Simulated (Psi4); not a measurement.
## BNH₃: field calculation

The run: field calculation of BNH₃, multiplicity 2, SMILES B[NH]. Method and program: MS2h/aug-cc-pVTZ-DK, UKS, in an applied electric field (Psi4 1.11).

The geometry comes from this level: PBE0-D4/def2-TZVP.

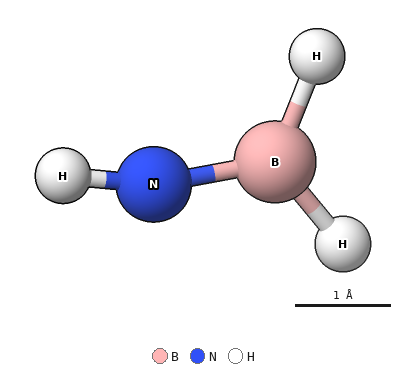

Fig. 1: The structure as given in the input (ball-and-stick view, seen at a tilt). Bond lengths as drawn: B–H 1.20 to 1.21 Å, B–N 1.33 Å and H–N 1.00 Å.

Input file (calc.py):
```python
import psi4

psi4.set_memory('1600 MB')
psi4.set_num_threads(1)
psi4.core.set_output_file('run.log', False)

geom = psi4.geometry("""
0 2
B     -0.58732688    -0.69938764    -0.17309891
N      1.00382252     1.23814856    -0.03741658
H     -0.78385840    -2.09268271     1.62988878
H     -1.82188496    -1.08300204    -2.04449469
H      2.28354505     2.49765102     0.54669777
units bohr
symmetry c1
no_reorient
no_com
""")

psi4.set_options({
    'reference': 'uks',
    'scf_type': 'df',
    'perturb_h': True,
    'perturb_with': 'dipole',
    'perturb_dipole': [0.001, 0.0, 0.0],
    'damping_percentage': 40,
    'maxiter': 60,
})

result = psi4.energy('ms2h/aug-cc-pVTZ-DK')
print('E =', round(result, 9))
```

Run on 1 thread of Intel Xeon (Granite Rapids), 64 GiB of memory available, shared host.

Command:
```bash
python calc.py
```

Log:
```
=> Loading Basis Set <=

    Name: AUG-CC-PVTZ-DK
    Role: ORBITAL
    Keyword: BASIS

         ---------------------------------------------------------
                                   SCF
                              UKS Reference
                        1 Threads,   1525 MiB Core
         ---------------------------------------------------------

  ==> Geometry <==

    Molecular point group: c1
    Full point group: C1

    Geometry (in Bohr), charge = 0, multiplicity = 2:

       Center              X                  Y                   Z               Mass
    ------------   -----------------  -----------------  -----------------  -----------------
         B           -0.587326880000    -0.699387640000    -0.173098910000    11.009305360000
         N            1.003822520000     1.238148560000    -0.037416580000    14.003074004430
         H           -0.783858400000    -2.092682710000     1.629888780000     1.007825032230
         H           -1.821884960000    -1.083002040000    -2.044494690000     1.007825032230
         H            2.283545050000     2.497651020000     0.546697770000     1.007825032230

  Running in c1 symmetry.

  Rotational constants: A =      7.15071  B =      0.92591  C =      0.82048 [cm^-1]
  Rotational constants: A = 214372.81638  B =  27758.10967  C =  24597.40429 [MHz]
  Nuclear repulsion =   27.151903719291354

  Charge       = 0
  Multiplicity = 2
  Electrons    = 15
  Nalpha       = 8
  Nbeta        = 7

  ==> Algorithm <==

  SCF Algorithm Type is DF.
  DIIS enabled.
  MOM disabled.
  Fractional occupation disabled.
  Guess Type is SAD.
  Energy threshold   = 1.00e-06
  Density threshold  = 1.00e-06
  Integral threshold = 1.00e-12

  ==> Primary Basis <==

  Basis Set: AUG-CC-PVTZ-DK
    Blend: AUG-CC-PVTZ-DK
    Number of shells: 55
    Number of basis functions: 161
    Number of Cartesian functions: 185
    Spherical Harmonics?: true
    Max angular momentum: 3

  ==> DFT Potential <==

   => LibXC <=

    Version 7.1.2

   => Composite Functional: MGGA_MS2H <=

   MGGA_MS2h Hybrid Meta-GGA XC Functional

    Deriv               =              1
    GGA                 =           TRUE
    Meta                =           TRUE

    Exchange Hybrid     =           TRUE
    MP2 Hybrid          =          FALSE

   => Exchange Functionals <=

    1.0000   XC_HYB_MGGA_X_MS2H

   => Exact (HF) Exchange <=

    0.0900               HF

   => Correlation Functionals <=

    1.0000   XC_GGA_C_REGTPSS

   => LibXC Density Thresholds  <==

    XC_GGA_C_REGTPSS:  1.00E-15
    XC_HYB_MGGA_X_MS2H:  1.00E-15

   => Molecular Quadrature <=

    Radial Scheme          =       TREUTLER
    Pruning Scheme         =           NONE
    Nuclear Scheme         =       TREUTLER

    Blocking Scheme        =         OCTREE
    BS radius alpha        =              1
    Pruning alpha          =              1
    Radial Points          =             75
    Spherical Points       =            302
    Total Points           =         110282
    Total Blocks           =            884
    Max Points             =            256
    Max Functions          =            161
    Weights Tolerance      =       1.00E-15

   => Loading Basis Set <=

    Name: (AUG-CC-PVTZ-DK AUX)
    Role: JKFIT
    Keyword: DF_BASIS_SCF

  ==> Integral Setup <==

  DFHelper Memory: AOs need 0.046 GiB; user supplied 0.046 GiB.
  SCF_SUBTYPE=INCORE selected. In-core MEM_DF algorithm will be used.
  Using in-core AOs.

  ==> MemDFJK: Density-Fitted J/K Matrices <==

    J tasked:                   Yes
    K tasked:                   Yes
    wK tasked:                   No
    Memory [MiB]:                46
    Algorithm:                 Core
    Schwarz Cutoff:           1E-12
    Mask sparsity (%):       0.0000
    Fitting Condition:        1E-10

   => Auxiliary Basis Set <=

  Basis Set: (AUG-CC-PVTZ-DK AUX)
    Blend: DEF2-UNIVERSAL-JKFIT
    Number of shells: 68
    Number of basis functions: 206
    Number of Cartesian functions: 242
    Spherical Harmonics?: true
    Max angular momentum: 4

  Cached 50.0% of DFT collocation blocks in 0.587 [GiB].

  Perturbing V by 0.001000 mu(x).
  Minimum eigenvalue in the overlap matrix is 8.4899696075E-05.
  Reciprocal condition number of the overlap matrix is 9.1856387346E-06.
    Using symmetric orthogonalization.

  ==> Pre-Iterations <==

  SCF Guess: Superposition of Atomic Densities via on-the-fly atomic UHF (no occupation information).

   -------------------------
    Irrep   Nso     Nmo
   -------------------------
     A        161     161
   -------------------------
    Total     161     161
   -------------------------

  ==> Iterations <==

                           Total Energy        Delta E     RMS |[F,P]|

   @DF-UKS iter SAD:   -80.70104575160188   -8.07010e+01   0.00000e+00
   @DF-UKS iter   1:   -81.16114939948235   -4.60104e-01   4.58132e-03 DIIS/ADIIS
   @DF-UKS iter   2:   -80.65241165539769    5.08738e-01   7.07398e-03 DIIS/ADIIS/DAMP=40%
   @DF-UKS iter   3:   -79.77532617614840    8.77085e-01   1.09621e-03 DIIS/ADIIS/DAMP=40%
   @DF-UKS iter   4:   -81.06923159136655   -1.29391e+00   2.18717e-03 DIIS/ADIIS/DAMP=40%
   @DF-UKS iter   5:   -81.25134856603133   -1.82117e-01   1.46893e-03 DIIS/ADIIS/DAMP=40%
   @DF-UKS iter   6:   -81.23712669343112    1.42219e-02   1.00300e-03 DIIS/ADIIS/DAMP=40%
   @DF-UKS iter   7:   -81.28975501686375   -5.26283e-02   6.22713e-04 DIIS/ADIIS/DAMP=40%
   @DF-UKS iter   8:   -81.34422020629211   -5.44652e-02   4.52358e-04 DIIS/ADIIS/DAMP=40%
   @DF-UKS iter   9:   -81.37432609472245   -3.01059e-02   3.58849e-04 DIIS/ADIIS/DAMP=40%
   @DF-UKS iter  10:   -81.37823897467374   -3.91288e-03   2.18001e-04 DIIS/ADIIS/DAMP=40%
   @DF-UKS iter  11:   -81.38317853699094   -4.93956e-03   9.98990e-05 DIIS/DAMP=40%
   @DF-UKS iter  12:   -81.40273878369847   -1.95602e-02   8.39678e-05 DIIS/DAMP=40%
   @DF-UKS iter  13:   -81.39688432598959    5.85446e-03   1.19480e-05 DIIS/DAMP=40%
   @DF-UKS iter  14:   -81.41555210002258   -1.86678e-02   2.17850e-05 DIIS/DAMP=40%
   @DF-UKS iter  15:   -81.41275626557398    2.79583e-03   5.44321e-06 DIIS/DAMP=40%
   @DF-UKS iter  16:   -81.41627908038335   -3.52281e-03   4.73810e-06 DIIS/DAMP=40%
   @DF-UKS iter  17:   -81.41800304088731   -1.72396e-03   2.87848e-06 DIIS/DAMP=40%
   @DF-UKS iter  18:   -81.41814953278507   -1.46492e-04   3.40169e-06 DIIS/DAMP=40%
   @DF-UKS iter  19:   -81.41843878780283   -2.89255e-04   2.86845e-06 DIIS/DAMP=40%
   @DF-UKS iter  20:   -81.41871732890107   -2.78541e-04   1.58788e-06 DIIS/DAMP=40%
   @DF-UKS iter  21:   -81.41864212475012    7.52042e-05   1.22512e-06 DIIS/DAMP=40%
   @DF-UKS iter  22:   -81.41859840477062    4.37200e-05   9.67033e-07 DIIS/DAMP=40%
   @DF-UKS iter  23:   -81.41860939546753   -1.09907e-05   5.84984e-07 DIIS/DAMP=40%
   @DF-UKS iter  24:   -81.41856360179557    4.57937e-05   5.12760e-07 DIIS/DAMP=40%
   @DF-UKS iter  25:   -81.41856501075188   -1.40896e-06   3.20653e-07 DIIS/DAMP=40%
   @DF-UKS iter  26:   -81.41856117702186    3.83373e-06   1.69259e-07 DIIS/DAMP=40%
   @DF-UKS iter  27:   -81.41854309102959    1.80860e-05   1.22546e-07 DIIS/DAMP=40%
   @DF-UKS iter  28:   -81.41854353034277   -4.39313e-07   2.57058e-08 DIIS/DAMP=40%
  Energy and wave function converged.

  ==> Post-Iterations <==

   Electrons on quadrature grid:
      Nalpha   =    7.9999999029 ; deviation = -9.715e-08
      Nbeta    =    6.9999992986 ; deviation = -7.014e-07
      Ntotal   =   14.9999992014 ; deviation = -7.986e-07

   @Spin Contamination Metric:   7.075168081E-03
   @S^2 Expected:                7.500000000E-01
   @S^2 Observed:                7.570751681E-01
   @S   Expected:                5.000000000E-01
   @S   Observed:                5.000000000E-01

    Orbital Energies [Eh]
    ---------------------

    Alpha Occupied:

       1A    -14.283764     2A     -6.681110     3A     -0.869766
       4A     -0.560771     5A     -0.418252     6A     -0.395421
       7A     -0.303514     8A     -0.267289

    Alpha Virtual:

       9A     -0.008355    10A     -0.005354    11A      0.022753
      12A      0.025194    13A      0.041889    14A      0.047758
      15A      0.064224    16A      0.071519    17A      0.087705
      18A      0.104094    19A      0.106825    20A      0.115254
      21A      0.119078    22A      0.132685    23A      0.171795
      24A      0.186198    25A      0.189272    26A      0.203075
      27A      0.220362    28A      0.238405    29A      0.239268
      30A      0.250199    31A      0.282026    32A      0.282998
      33A      0.307392    34A      0.311173    35A      0.321181
      36A      0.324763    37A      0.330614    38A      0.341948
      39A      0.367228    40A      0.400438    41A      0.414217
      42A      0.445227    43A      0.476674    44A      0.520501
      45A      0.531557    46A      0.546935    47A      0.582863
      48A      0.623452    49A      0.628088    50A      0.633228
      51A      0.644257    52A      0.671744    53A      0.691651
      54A      0.717609    55A      0.718813    56A      0.739243
      57A      0.755309    58A      0.768338    59A      0.784052
      60A      0.789997    61A      0.864872    62A      0.925116
      63A      0.935054    64A      0.935784    65A      0.938544
      66A      0.963600    67A      0.968084    68A      0.979663
      69A      0.980721    70A      0.994908    71A      1.000483
      72A      1.062261    73A      1.099127    74A      1.136895
      75A      1.159371    76A      1.171622    77A      1.208074
      78A      1.217314    79A      1.279201    80A      1.314959
      81A      1.348223    82A      1.375077    83A      1.418599
      84A      1.452968    85A      1.476807    86A      1.487398
      87A      1.534616    88A      1.536414    89A      1.564311
      90A      1.581563    91A      1.609231    92A      1.704380
      93A      1.709182    94A      1.747496    95A      1.780544
      96A      1.815857    97A      1.841792    98A      1.878203
      99A      1.988696   100A      1.995345   101A      2.079116
     102A      2.150975   103A      2.190090   104A      2.256352
     105A      2.275259   106A      2.402657   107A      2.434900
     108A      2.504054   109A      2.505567   110A      2.513631
     111A      2.633613   112A      2.641071   113A      2.762278
     114A      2.779919   115A      2.916291   116A      2.974196
     117A      3.313131   118A      3.415530   119A      3.468325
     120A      3.691460   121A      3.805236   122A      3.809191
     123A      3.857647   124A      4.012858   125A      4.013528
     126A      4.043732   127A      4.053251   128A      4.073287
     129A      4.119055   130A      4.206967   131A      4.321938
     132A      4.330020   133A      4.333131   134A      4.397206
     135A      4.404130   136A      4.465073   137A      4.585197
     138A      4.648972   139A      4.759789   140A      4.781399
     141A      4.804353   142A      4.851157   143A      4.886321
     144A      4.904831   145A      4.911864   146A      4.938606
     147A      4.965112   148A      4.974859   149A      5.059076
     150A      5.101936   151A      5.231783   152A      5.239528
     153A      5.401477   154A      5.544943   155A      5.833205
     156A      6.146493   157A      6.212889   158A      6.461519
     159A      7.381475   160A     12.767412   161A     14.175742

    Beta Occupied:

       1A    -14.264073     2A     -6.682308     3A     -0.814868
       4A     -0.553812     5A     -0.403453     6A     -0.348002
       7A     -0.294462

    Beta Virtual:

       8A     -0.128852     9A     -0.005968    10A     -0.001756
      11A      0.025720    12A      0.027810    13A      0.042132
      14A      0.049014    15A      0.069279    16A      0.073922
      17A      0.090428    18A      0.106978    19A      0.114291
      20A      0.120799    21A      0.121496    22A      0.135575
      23A      0.178316    24A      0.190165    25A      0.195916
      26A      0.210594    27A      0.224454    28A      0.240037
      29A      0.244209    30A      0.254567    31A      0.287512
      32A      0.288844    33A      0.311523    34A      0.322096
      35A      0.327196    36A      0.328107    37A      0.334904
      38A      0.348979    39A      0.371051    40A      0.411466
      41A      0.423978    42A      0.458197    43A      0.485328
      44A      0.528903    45A      0.541187    46A      0.549732
      47A      0.591560    48A      0.627941    49A      0.634280
      50A      0.643338    51A      0.651446    52A      0.679885
      53A      0.698597    54A      0.724503    55A      0.727886
      56A      0.749572    57A      0.764000    58A      0.777347
      59A      0.786058    60A      0.810334    61A      0.876580
      62A      0.934143    63A      0.946974    64A      0.947160
      65A      0.949536    66A      0.978563    67A      0.978914
      68A      0.988877    69A      0.991298    70A      1.006273
      71A      1.013511    72A      1.074761    73A      1.111766
      74A      1.152770    75A      1.171424    76A      1.185472
      77A      1.218172    78A      1.228536    79A      1.292491
      80A      1.329398    81A      1.351902    82A      1.387685
      83A      1.440245    84A      1.476259    85A      1.492351
      86A      1.512316    87A      1.548766    88A      1.549629
      89A      1.582055    90A      1.593736    91A      1.625654
      92A      1.716677    93A      1.718082    94A      1.755507
      95A      1.791178    96A      1.837284    97A      1.851643
      98A      1.887344    99A      2.000092   100A      2.004823
     101A      2.095471   102A      2.157572   103A      2.207215
     104A      2.266189   105A      2.284753   106A      2.417731
     107A      2.442780   108A      2.515453   109A      2.517654
     110A      2.524607   111A      2.644737   112A      2.656599
     113A      2.779924   114A      2.787726   115A      2.933252
     116A      2.993625   117A      3.307291   118A      3.446125
     119A      3.499021   120A      3.680685   121A      3.810100
     122A      3.831484   123A      3.883340   124A      4.002289
     125A      4.002431   126A      4.055048   127A      4.074566
     128A      4.091683   129A      4.104825   130A      4.190417
     131A      4.341657   132A      4.355082   133A      4.356535
     134A      4.424999   135A      4.437315   136A      4.500562
     137A      4.612640   138A      4.678522   139A      4.764628
     140A      4.782552   141A      4.802557   142A      4.866191
     143A      4.875405   144A      4.916739   145A      4.945983
     146A      4.959985   147A      4.969738   148A      4.993561
     149A      5.073668   150A      5.107593   151A      5.237924
     152A      5.245662   153A      5.412352   154A      5.560748
     155A      5.848280   156A      6.127616   157A      6.190053
     158A      6.438628   159A      7.342581   160A     12.771474
     161A     14.177687

    Final Occupation by Irrep:
              A
    DOCC [     7 ]
    SOCC [     1 ]
    NA   [     8 ]
    NB   [     7 ]

  @DF-UKS Final Energy:   -81.41854353034277

   => Energetics <=

    Nuclear Repulsion Energy =             27.1519037192913544
    One-Electron Energy =                -162.5082640504385267
    Two-Electron Energy =                  64.9977188939489423
    DFT Exchange-Correlation Energy =     -11.0599020931445313
    Empirical Dispersion Energy =           0.0000000000000000
    VV10 Nonlocal Energy =                  0.0000000000000000
    Total Energy =                        -81.4185435303427738

  UHF NO Occupations:
  HONO-2 :    6  A 1.9988690
  HONO-1 :    7  A 1.9984142
  HONO-0 :    8  A 1.0000000
  LUNO+0 :    9  A 0.0015858
  LUNO+1 :   10  A 0.0011310
  LUNO+2 :   11  A 0.0004557
  LUNO+3 :   12  A 0.0002480

Computation Completed

Properties will be evaluated at   0.000000,   0.000000,   0.000000 [a0]

Properties computed using the SCF density matrix

 Multipole Moments:

 ------------------------------------------------------------------------------------
     Multipole            Electronic (a.u.)      Nuclear  (a.u.)        Total (a.u.)
 ------------------------------------------------------------------------------------

 L = 1.  Multiply by 2.5417464519 to convert [e a0] to [Debye]
 Dipole X            :         -3.4167444            3.7679249            0.3511805
 Dipole Y            :         -4.1185088            4.4920680            0.3735592
 Dipole Z            :          1.1530559           -0.9953188            0.1577372
 Magnitude           :                                                    0.5364282

 ------------------------------------------------------------------------------------

	total time  =         50 seconds =       0.83 minutes
```

Standard output:
```
E = -81.41854353
```

Key numbers:

```json
{"quantity": "outcome", "value": "converged"}
{"quantity": "total energy", "value": "−81.418544 hartree"}
{"quantity": "basis functions", "value": "161"}
{"quantity": "⟨S²⟩", "value": "0.757"}
{"quantity": "dipole moment", "value": "1.36 D"}
{"quantity": "wall time", "value": "52 s"}
{"quantity": "peak memory", "value": "0.85 GiB"}
```

Notes:

Settings chosen away from the usual ones: damping_percentage set to 40.
